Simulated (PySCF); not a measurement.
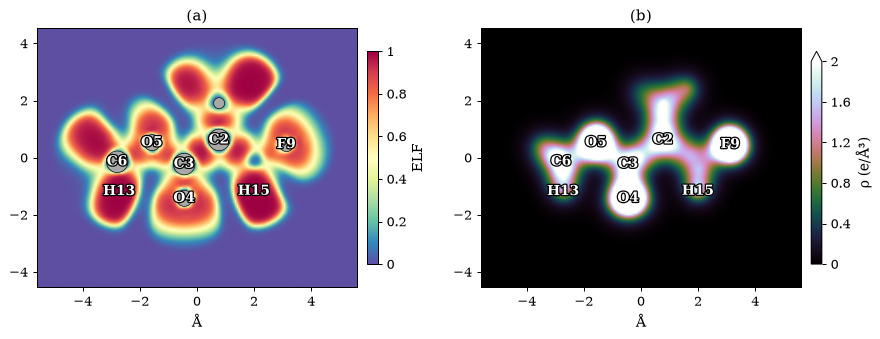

Figure. C$_{5}$H$_{5}$F$_{3}$O$_{2}$ (SMILES C=C(C(=O)OCF)C(F)F). (a) ELF; (b) electron density on the plane of atoms C2, C3 and O5. Grey discs cover the atomic cores in the ELF map.

Geometry: GFN2-xTB.

The calculation used PBE0/pcSseg-1, SCF density, gas phase, non-relativistic (PySCF).

```xyz
15

C    -1.0153   -1.5467    0.3994
C    -0.9382   -0.2467    0.1378
C     0.3452    0.4828   -0.0237
O     0.4584    1.6761    0.0245
O     1.3760   -0.3648   -0.2520
C     2.6560    0.1832   -0.3153
F     3.2432    0.0918    0.9087
C    -2.1626    0.6258   -0.0118
F    -3.2189    0.1187    0.6615
F    -2.5406    0.6804   -1.3156
H    -1.9693   -2.0313    0.5293
H    -0.1279   -2.1459    0.5046
H     2.6266    1.2468   -0.5893
H     3.2486   -0.4181   -1.0126
H    -1.9858    1.6559    0.3325
```

> Read the bonding off the picture.

- Atoms in the plane: C, O, F and H.
- C–O (1.20 Å): ρ at the midpoint is about 3.4 e/Å³; the ELF peaks at about 0.85 between the atoms; a short, multiple covalent bond.
- C–H (1.10 Å): ρ at the midpoint is about 2.2 e/Å³; the ELF climbs to about 1 towards the hydrogen, as it does in any bond to H; a covalent bond by its length.
- C–O (1.35 Å): ρ at the midpoint is about 2.4 e/Å³, with its minimum of 2 e/Å³ about 0.5 Å from C; the ELF peaks at about 0.90 between the atoms, as expected for a polar covalent bond.
- C–C (1.49 Å): the density is about 1.8 e/Å³ at the midpoint; the ELF peaks at about 0.95 between the atoms (a shared electron pair).
- The ELF also peaks beside O4, F9 and O5, away from the bonds: lone-pair regions.

Time and hardware: the PBE0/pcSseg-1 NMR shielding run behind this (15 atoms in its input) took 35 s of wall time on one thread of Arm Neoverse V1, with a peak memory of 0.84 GiB. The host was shared, so the time is rough.
